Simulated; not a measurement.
# Alloy of CdSe and ZnSe (30 of 32 Cd sites exchanged), 64 atoms, part 2 of 2

PAW. Earlier steps stand in the parts before.

## (4) r²SCAN on the same atoms

in.yaml reads:

```yaml
crystal:
  lattice:
    - [11.322274, 0.000000, 0.000000]
    - [0.000000, 11.322274, 0.000000]
    - [0.000000, 0.000000, 11.322274]
  atoms:
    - { symbol: Cd, position: [0.003523, 0.999412, 0.003401] }
    - { symbol: Cd, position: [0.749049, 0.999369, 0.748837] }
    - { symbol: Zn, position: [0.002646, 0.999968, 0.497501] }
    - { symbol: Zn, position: [0.000441, 0.500108, 0.000072] }
    - { symbol: Zn, position: [0.000556, 0.499594, 0.499769] }
    - { symbol: Zn, position: [0.497871, 0.999915, 0.002260] }
    - { symbol: Zn, position: [0.498505, 0.999643, 0.498116] }
    - { symbol: Zn, position: [0.500163, 0.499582, 0.000126] }
    - { symbol: Zn, position: [0.500060, 0.500003, 0.499683] }
    - { symbol: Zn, position: [0.253094, 0.252595, 0.999434] }
    - { symbol: Zn, position: [0.250262, 0.249979, 0.499945] }
    - { symbol: Zn, position: [0.252487, 0.747151, 0.000130] }
    - { symbol: Zn, position: [0.250636, 0.749691, 0.499451] }
    - { symbol: Zn, position: [0.747449, 0.254976, 0.002715] }
    - { symbol: Zn, position: [0.750207, 0.252152, 0.497430] }
    - { symbol: Zn, position: [0.747747, 0.744610, 0.001926] }
    - { symbol: Zn, position: [0.749648, 0.747341, 0.497787] }
    - { symbol: Zn, position: [0.252871, 0.999596, 0.252517] }
    - { symbol: Zn, position: [0.252467, 0.000042, 0.747496] }
    - { symbol: Zn, position: [0.250352, 0.500049, 0.249979] }
    - { symbol: Zn, position: [0.250656, 0.499710, 0.749712] }
    - { symbol: Zn, position: [0.747919, 0.999976, 0.252061] }
    - { symbol: Zn, position: [0.750108, 0.499710, 0.250254] }
    - { symbol: Zn, position: [0.750061, 0.499908, 0.749680] }
    - { symbol: Zn, position: [0.999802, 0.252581, 0.252713] }
    - { symbol: Zn, position: [0.003108, 0.255149, 0.747016] }
    - { symbol: Zn, position: [0.000377, 0.747210, 0.252202] }
    - { symbol: Zn, position: [0.002178, 0.744656, 0.747480] }
    - { symbol: Zn, position: [0.500333, 0.250027, 0.249896] }
    - { symbol: Zn, position: [0.497808, 0.252211, 0.749841] }
    - { symbol: Zn, position: [0.499751, 0.749703, 0.250356] }
    - { symbol: Zn, position: [0.498114, 0.747403, 0.749347] }
    - { symbol: Se, position: [0.134548, 0.133572, 0.134030] }
    - { symbol: Se, position: [0.125108, 0.124792, 0.624405] }
    - { symbol: Se, position: [0.125130, 0.624502, 0.124847] }
    - { symbol: Se, position: [0.127107, 0.622159, 0.622797] }
    - { symbol: Se, position: [0.624774, 0.124745, 0.124735] }
    - { symbol: Se, position: [0.617133, 0.132698, 0.616754] }
    - { symbol: Se, position: [0.623054, 0.622108, 0.126805] }
    - { symbol: Se, position: [0.624770, 0.624385, 0.624474] }
    - { symbol: Se, position: [0.376188, 0.375869, 0.125416] }
    - { symbol: Se, position: [0.373896, 0.375823, 0.623962] }
    - { symbol: Se, position: [0.373775, 0.873885, 0.125921] }
    - { symbol: Se, position: [0.376118, 0.874017, 0.623386] }
    - { symbol: Se, position: [0.875498, 0.376161, 0.126075] }
    - { symbol: Se, position: [0.874474, 0.376002, 0.623114] }
    - { symbol: Se, position: [0.867561, 0.866462, 0.132114] }
    - { symbol: Se, position: [0.882549, 0.866824, 0.617070] }
    - { symbol: Se, position: [0.375453, 0.125732, 0.375055] }
    - { symbol: Se, position: [0.375020, 0.124646, 0.874520] }
    - { symbol: Se, position: [0.374938, 0.624475, 0.374638] }
    - { symbol: Se, position: [0.375305, 0.622182, 0.874679] }
    - { symbol: Se, position: [0.874898, 0.124628, 0.374612] }
    - { symbol: Se, position: [0.876114, 0.140569, 0.875516] }
    - { symbol: Se, position: [0.875003, 0.622154, 0.374996] }
    - { symbol: Se, position: [0.874919, 0.624205, 0.874611] }
    - { symbol: Se, position: [0.125804, 0.375821, 0.375783] }
    - { symbol: Se, position: [0.126500, 0.376222, 0.875133] }
    - { symbol: Se, position: [0.126294, 0.873892, 0.373420] }
    - { symbol: Se, position: [0.132474, 0.866635, 0.867273] }
    - { symbol: Se, position: [0.624343, 0.375834, 0.373521] }
    - { symbol: Se, position: [0.623562, 0.375938, 0.874127] }
    - { symbol: Se, position: [0.623779, 0.874005, 0.375749] }
    - { symbol: Se, position: [0.617401, 0.866740, 0.882240] }
kpoints:
  mp_grid: { grid: [1, 1, 1] }
hamiltonian:
  xc: r2scan
scf:
  occupations: { method: fermi_dirac, width: 0.01 }
output:
  forces: true
  eigenvalues: true
  populations: true
  eigenstates: { kpoints: [[0, 0, 0]], e_range: [-6.0, 6.0], localisation: true }
```

On the command line:

```console
> dft run in.yaml --threads 8 --pin off --max-ram 118750MiB --runs-dir r --events-out ev --progress --plain --backend cuda --devices 0, --max-vram 170GiB
```

Log:

```text
Pseudopotentials: kind: paw
Functional definition: r2SCAN
  parameter k0 = 0.174
  parameter k1 = 0.065
  parameter a1 = 4.9479
  exchange = r2scan_x(k0 = k0, k1 = k1, a1 = a1)
  correlation = r2scan_c
Crystal: 64 atoms, lattice volume = 1451.446 Å³
Basis set: ecut = 500 eV, 37073 PW (Γ), exchange–correlation on 360×360×360 points (64 copies of the dense FFT grid, shifted against one another)
Bands: 548, of which v1, the nominal top of the filled ones, is band 456 counted from 1 (455 counted from 0)
Symmetry: 1 space group operations
Space group: P1 (ITA 1), of the structure as read, at distance tolerance 1.1e-4 Å
k-points: 1
Non-local potential: Cd, projectors of the file, l = 0: 3, l = 1: 2, l = 2: 2, l = 3: 1
Non-local potential: Zn, projectors of the file, l = 0: 2, l = 1: 2, l = 2: 3, l = 3: 1
Non-local potential: Se, projectors of the file, l = 0: 2, l = 1: 2, l = 2: 3, l = 3: 1
PAW form: soft (Blöchl's): semilocal exchange-correlation on the pseudo side does not see the compensation charge
PAW frozen core: Cd, regenerated for the run's functional (the file was generated under x = pbe(κ = 0.804, μ = 0.2195149727645171), c = pbe(β = 0.06672455060314922))
PAW frozen core: Zn, regenerated for the run's functional (the file was generated under x = pbe(κ = 0.804, μ = 0.2195149727645171), c = pbe(β = 0.06672455060314922))
PAW frozen core: Se, regenerated for the run's functional (the file was generated under x = pbe(κ = 0.804, μ = 0.2195149727645171), c = pbe(β = 0.06672455060314922))
PAW one-centre angular grid: Cd, 590 points (default); XC on 160 Gauss nodes
PAW one-centre angular grid: Zn, 590 points (default); XC on 261 of its mesh's 2673 points in the sphere
PAW one-centre angular grid: Se, 590 points (default); XC on 160 Gauss nodes
Initial density: superposition of atomic densities (neutral atoms: chi_scale 0, normalization atom), corrected by the library's trained network
Initial wavefunctions: pseudopotential atomic-orbital guess
Functional: x = r2scan, c = r2scan; τ floored in thin density (d = 2e-4 eV/Å³)
SCF iter   1: F=—  HF=-291658.305314 eV  |F-HF|=—  |Δ(HF+E_count)|=         —  Δρ=1.43e-2  dr2=1.41e0  dr2_τ=2.34e-1  ethr=1.77e-3  ⟨swp⟩=6.0  Hψ=1962  notcnv=0  defer=6
preconditioner: auto → Resta (q_TF=auto, 2.525 Å⁻¹)  ε∞=4.8  [insulator: Δε(μ)=1.848 eV  Ē_g=11.932 eV  σ=0.010 eV  W_gap=1.00  n_scr=388 (ndim 8)  ℏωp=23.4 eV  f_vac=0.118  D(μ)=0.00/eV (n_scr^D=0)  ε∞_Penn≈4.8]
SCF iter   2: F=—  HF=-291658.295090 eV  |F-HF|=—  |Δ(HF+E_count)|=   1.02e-2  Δρ=2.66e-3  dr2=1.11e-1  dr2_τ=6.98e-3  ethr=1.55e-4  ⟨swp⟩=3.0  Hψ=905  notcnv=0  defer=84
SCF iter   3: F=—  HF=-291658.266510 eV  |F-HF|=—  |Δ(HF+E_count)|=   2.86e-2  Δρ=3.30e-3  dr2=8.89e-2  dr2_τ=7.66e-4  ethr=1.22e-5  ⟨swp⟩=2.0  Hψ=718  notcnv=0  defer=84
SCF iter   4: F=—  HF=-291658.262326 eV  |F-HF|=—  |Δ(HF+E_count)|=   4.18e-3  Δρ=9.59e-4  dr2=1.07e-2  dr2_τ=1.36e-4  ethr=9.75e-6  ⟨swp⟩=2.0  Hψ=658  notcnv=0  defer=84
SCF iter   5: F=—  HF=-291658.262885 eV  |F-HF|=—  |Δ(HF+E_count)|=   5.59e-4  Δρ=2.14e-4  dr2=6.53e-4  dr2_τ=2.04e-5  ethr=1.18e-6  ⟨swp⟩=3.0  Hψ=928  notcnv=0  defer=84
SCF iter   6: F=—  HF=-291658.257179 eV  |F-HF|=—  |Δ(HF+E_count)|=   5.71e-3  Δρ=9.31e-5  dr2=1.37e-4  dr2_τ=1.33e-6  ethr=7.16e-8  ⟨swp⟩=3.0  Hψ=752  notcnv=0  defer=84
SCF iter   7: F=—  HF=-291658.262683 eV  |F-HF|=—  |Δ(HF+E_count)|=   5.50e-3  Δρ=4.12e-5  dr2=1.75e-5  dr2_τ=1.26e-7  ethr=1.50e-8  ⟨swp⟩=2.0  Hψ=751  notcnv=0  defer=84
SCF iter   8: F=—  HF=-291658.262678 eV  |F-HF|=—  |Δ(HF+E_count)|=   5.03e-6  Δρ=1.23e-5  dr2=2.00e-6  dr2_τ=5.80e-8  ethr=1.92e-9  ⟨swp⟩=2.0  Hψ=751  notcnv=0  defer=84
SCF iter   9: F=—  HF=-291658.262679 eV  |F-HF|=—  |Δ(HF+E_count)|=   7.95e-7  Δρ=5.44e-6  dr2=4.79e-7  dr2_τ=3.50e-9  ethr=2.19e-10  ⟨swp⟩=2.0  Hψ=720  notcnv=0  defer=84
SCF iter  10: F=-291658.262679 eV  HF=-291658.262679 eV  |F-HF|=7.57e-9  |Δ(HF+E_count)|=   1.73e-7  Δρ=1.80e-6  dr2=3.46e-8  dr2_τ=1.61e-9  ethr=1.10e-11  ⟨swp⟩=11.0  Hψ=3127  notcnv=0
SCF 1 converged in 10 iterations: F = -291658.262679 eV  dr2 = 3.46e-8
NSCF: frozen V_eff on 1 k-points
SCF converged after 10 iterations
Free energy (F): -291658.262679 eV
Harris-Foulkes:  -291658.262679 eV  (|F-HF|=7.57e-9)
Internal energy: -291658.262679 eV  (E = F + TS)
E sigma→0 (E₀):  -291658.262679 eV
Fermi energy:    7.730412 eV
--- Per-component energies (eV) ---
  E_band       = -13637.785226
  E_kinetic    = 8757.756210
  E_local      = -143883.538546  (includes V_loc(G=0)·N_el)
  E_nonlocal   = -434.614324
  E_hartree    = 66978.860703
  E_xc         = -7209.238264
  E_vxc        = -5493.835209  (∫ρ·V_xc dr)
  E_paw        = -125325.546276  (= ΣΔE_a)
  E_vpaw       = -6828.527130  (= ΣTr[D̂ρ^β])
  E_aug_tail   = -0.007622  (compensation charges beyond the density's cutoff)
  E_vtau       = 287.260511  (kinetic-family band-sum trace: ∫τ·v_τ [+ j·A + Jᵃ·Aᵃ] dr)
  E_ewald      = -90478.853808
  E_core_change = -63.080751  (= ΣΔE_core)
  E_smearing   = -0.000000  (= −TS)
  E_closure    = -0.000000  (closes the sum)
  Σ components = -291658.262679   (vs F -291658.262679, Δ=0.00e0)
--- Forces (eV/Å), atoms counted from 1 ---
  atom   1  Cd    -0.00917357    -0.03073635    -0.02012875
  atom   2  Cd    -0.01965289    -0.02575877    -0.02561174
  atom   3  Zn    -0.01345133    -0.01647944    -0.01827503
  atom   4  Zn    -0.01275228    -0.01601772    -0.01276919
  atom   5  Zn    -0.00661601    -0.01386197    -0.01815781
  atom   6  Zn    -0.02126450    -0.01347154    -0.01209218
  atom   7  Zn    -0.01827186    -0.00987309    -0.01820053
  atom   8  Zn    -0.01898287    -0.01436825    -0.00852958
  atom   9  Zn    -0.01853266    -0.01704656    -0.01769167
  atom  10  Zn    -0.01612839    -0.01438593    -0.00513973
  atom  11  Zn    -0.01291899    -0.00827594    -0.01835971
  atom  12  Zn    -0.01458375    -0.01919150    -0.01423752
  atom  13  Zn    -0.01375967    -0.02131029    -0.01497890
  atom  14  Zn    -0.01369245    -0.01112218    -0.01636366
  atom  15  Zn    -0.01292900    -0.00391458    -0.02343198
  atom  16  Zn    -0.00925760    -0.02504101    -0.00083930
  atom  17  Zn    -0.00887808    -0.01784631    -0.01717643
  atom  18  Zn    -0.00845185    -0.01377279    -0.01078309
  atom  19  Zn    -0.02272428    -0.02624019    -0.00829742
  atom  20  Zn    -0.01476098    -0.01574701    -0.01489617
  atom  21  Zn    -0.01272319    -0.01207023    -0.01244269
  atom  22  Zn    -0.01256483    -0.02399361    -0.02058581
  atom  23  Zn    -0.01273053    -0.01433310    -0.01309438
  atom  24  Zn    -0.01699250    -0.01625639    -0.01563344
  atom  25  Zn     0.00020325    -0.01756160    -0.02182050
  atom  26  Zn    -0.01047866    -0.01006586    -0.01772105
  atom  27  Zn    -0.00723056    -0.02545538    -0.01169112
  atom  28  Zn     0.00464934    -0.01722087    -0.00715068
  atom  29  Zn    -0.01876878    -0.00936110    -0.01460526
  atom  30  Zn    -0.02252082    -0.00650609    -0.01299423
  atom  31  Zn    -0.01574729    -0.02102615    -0.01542698
  atom  32  Zn    -0.02133096    -0.02232253    -0.01209458
  atom  33  Se     0.01006156     0.04705896     0.02542106
  atom  34  Se     0.00954418     0.01239931     0.02417351
  atom  35  Se     0.01417537     0.01727330     0.01508492
  atom  36  Se     0.01026778     0.01390059     0.01377975
  atom  37  Se     0.02578221     0.01153716     0.00988646
  atom  38  Se    -0.01598315     0.03854805    -0.01377828
  atom  39  Se     0.01730762     0.01609569     0.01060378
  atom  40  Se     0.01912066     0.01901634     0.01817880
  atom  41  Se     0.02654036     0.01927944     0.00769463
  atom  42  Se     0.01847410     0.01049989     0.01753047
  atom  43  Se     0.01307249     0.02241355     0.01508121
  atom  44  Se     0.02417891     0.01896892     0.01463621
  atom  45  Se     0.01321573     0.01300932     0.02141007
  atom  46  Se     0.01486206     0.00886370     0.02072909
  atom  47  Se    -0.03915389     0.00791789     0.05199554
  atom  48  Se     0.04548035    -0.00883647    -0.02142880
  atom  49  Se     0.01640128     0.00142555     0.01658463
  atom  50  Se     0.01746337     0.01186875     0.01743336
  atom  51  Se     0.01833772     0.01768480     0.01750121
  atom  52  Se     0.01069594     0.01589172     0.01365945
  atom  53  Se     0.01787801     0.01130553     0.01606474
  atom  54  Se    -0.00164496     0.07693106     0.01493073
  atom  55  Se     0.01505964     0.01682434     0.00799448
  atom  56  Se     0.01288928     0.01987687     0.01346901
  atom  57  Se     0.00726509     0.02215692     0.02862387
  atom  58  Se     0.01900980     0.01179348     0.01316386
  atom  59  Se     0.01153971     0.02366454     0.01261352
  atom  60  Se     0.04795545    -0.00082668    -0.03784405
  atom  61  Se     0.01933832     0.00971286     0.01961441
  atom  62  Se     0.01973913     0.01123010     0.01426037
  atom  63  Se     0.01381722     0.01871630     0.02446839
  atom  64  Se    -0.01966734    -0.00557114     0.04768513
  max |Σ_I F_I| component: 5.47e-6 eV/Å
--- Band table (eV) ---
  k-point 0: bands = [... 444 lower levels ..., "5.8688", "5.8721", "5.8845", "5.9395", "5.9410", "5.9513", "5.9565", "6.0160", "6.0349", "6.7976", "6.8032", "6.8045", "8.6477", "9.8244", "9.8300", "9.8482", "9.8613", "10.0826", "10.0830", "10.0852", "10.6249", "10.6482", "10.6933", "11.1038", ... 80 higher levels ...]
--- Löwdin populations: 64 sites ---
  site symbol       q [e]
     0     Cd     18.7149
     1     Cd     18.7146
     2     Zn     10.7159
     3     Zn     10.7171
     4     Zn     10.7143
     5     Zn     10.7159
     6     Zn     10.7133
     7     Zn     10.7143
     8     Zn     10.7168
     9     Zn     10.7150
    10     Zn     10.7166
    11     Zn     10.7152
    12     Zn     10.7165
    13     Zn     10.7134
    14     Zn     10.7151
    15     Zn     10.7132
    16     Zn     10.7151
    17     Zn     10.7130
    18     Zn     10.7161
    19     Zn     10.7167
    20     Zn     10.7142
    21     Zn     10.7161
    22     Zn     10.7142
    23     Zn     10.7173
    24     Zn     10.7152
    25     Zn     10.7132
    26     Zn     10.7151
    27     Zn     10.7134
    28     Zn     10.7166
    29     Zn     10.7151
    30     Zn     10.7166
    31     Zn     10.7150
    32     Se     17.1108
    33     Se     17.0964
    34     Se     17.0991
    35     Se     17.1008
    36     Se     17.0964
    37     Se     17.1113
    38     Se     17.1009
    39     Se     17.0989
    40     Se     17.1010
    41     Se     17.1010
    42     Se     17.0984
    43     Se     17.0983
    44     Se     17.0983
    45     Se     17.0984
    46     Se     17.1084
    47     Se     17.1084
    48     Se     17.1004
    49     Se     17.0965
    50     Se     17.1013
    51     Se     17.1006
    52     Se     17.0965
    53     Se     17.1203
    54     Se     17.1006
    55     Se     17.0965
    56     Se     17.1010
    57     Se     17.0983
    58     Se     17.0984
    59     Se     17.1088
    60     Se     17.1010
    61     Se     17.0984
    62     Se     17.0984
    63     Se     17.1081
  spilling = 0.006428 (of n_electrons = 912.000000)
```

It took 4.5 s on 1 × NVIDIA GB200 with 8 threads of Arm Neoverse-V2, shared host; peak host memory 4.1 GiB.

Top filled level 6.804 eV, lowest empty level 8.648 eV: 1.84 eV apart at the Γ point alone.

The states next to the gap (eigenstates.tsv), from the top filled level:

```
level (eV)  spin  filling  atoms sharing it  main element  its share  largest atom
     -0.01  both     2.00              48.0            Se       0.78             –
      0.00  both     2.00              48.4            Se       0.78             –
      0.00  both     2.00              47.1            Se       0.78             –
      1.84  both     0.00              59.7            Zn       0.59             –
```

Forces by r²SCAN reach 0.08 eV/Å at most on these atoms (on Se54).

## (5) Results

What follows sums up all 2 parts. Changes of volume or cell count from the first structure of part 1.

| level | time | k points | top filled to lowest empty (eV) |
| --- | --- | --- | --- |
| PBEsol, relaxation | 6.2 s (GPU) | (¼, ¼, ¼) | 2.32 |
| HSE06 | 35 s (GPU) | Γ | 2.43 |
| r²SCAN | 4.5 s (GPU) | Γ | 1.84 |

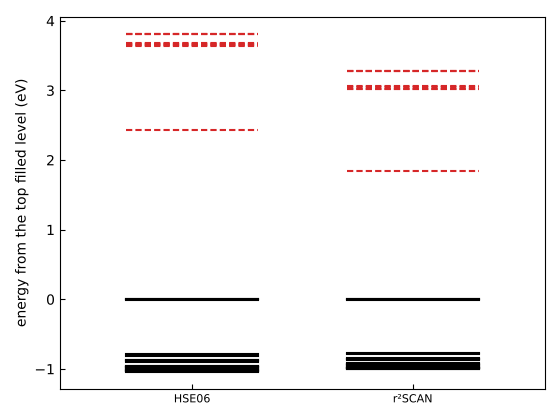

Levels near the gap by HSE06, r²SCAN: filled black, empty red and dashed.

```
     quantity                                                                         value
   relaxation                                              6 recorded steps, 1.05 eV gained
largest shift                                                                 0.19 Å (Se54)
 relaxed cell  a = 11.322 Å, b = 11.322 Å, c = 11.322 Å, α = 90.00°, β = 90.00°, γ = 90.00°
   mean bonds                                                    Cd–Se 2.596, Se–Zn 2.442 Å
```

**Reading.** The relaxation lowers the energy by 1.05 eV; the largest shift is 0.19 Å (Se54), while the volume changes by +0.1 %. The mean lengths of the listed bonds run from Se–Zn 2.44 Å to Cd–Se 2.60 Å. At the same k points, r²SCAN gives a spacing 0.58 eV smaller than the 2.43 eV of HSE06. Rows on different k points differ by sampling as well as by level. The HSE06 single point took about 7.8 times as long as the r²SCAN one on the same kind of device. Spin–orbit coupling is left out, which matters for the band edges of the heavier elements here. With one k point the spacing samples only the states that fold onto it, so it can exceed the gap over the zone.
